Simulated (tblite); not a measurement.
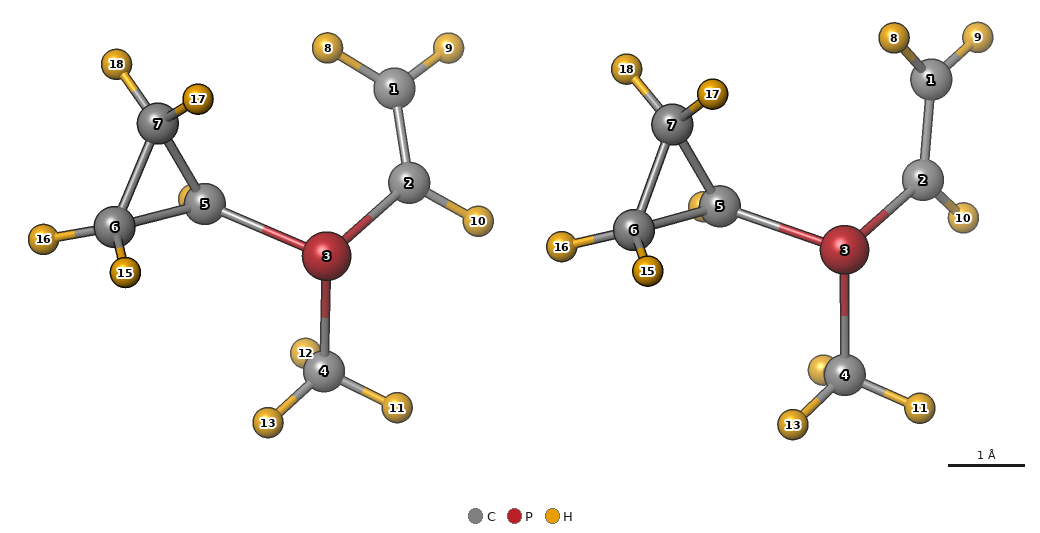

Two geometries of C6H11P, drawn at one scale. One is the start of a relaxation, the other its converged end. A ball-and-stick model, seen at a tilt.

Theory: GFN2-xTB geometry optimisation, gas phase (tblite). 

Which one is relaxed?

The left one is the relaxed one. An H atom moves most after the best rigid fit: 0.98 Å. By element the largest moves are H 0.98 Å, C 0.34 Å, P 0.14 Å. Some distances before and after: C–P 1.859 → 1.820 Å, C–C 1.347 → 1.323 Å, C–H 1.093 → 1.080 Å, C–P 1.826 → 1.838 Å. Among the angles between lasting bonds that change: P–C–H 121.7° → 113.8°, C–C–P 118.7° → 125.6°, C–P–C 99.3° → 97.0°. Groups turn about C–P by about 40°. The energy falls by 10.7 kJ/mol in 95 geometry steps.

Time and hardware: the GFN2-xTB geometry optimisation behind this (18 atoms in its input) took 0.92 s (wall time) on one thread of Arm Neoverse N1, with a peak memory of 0.18 GiB. The host was shared with other jobs.
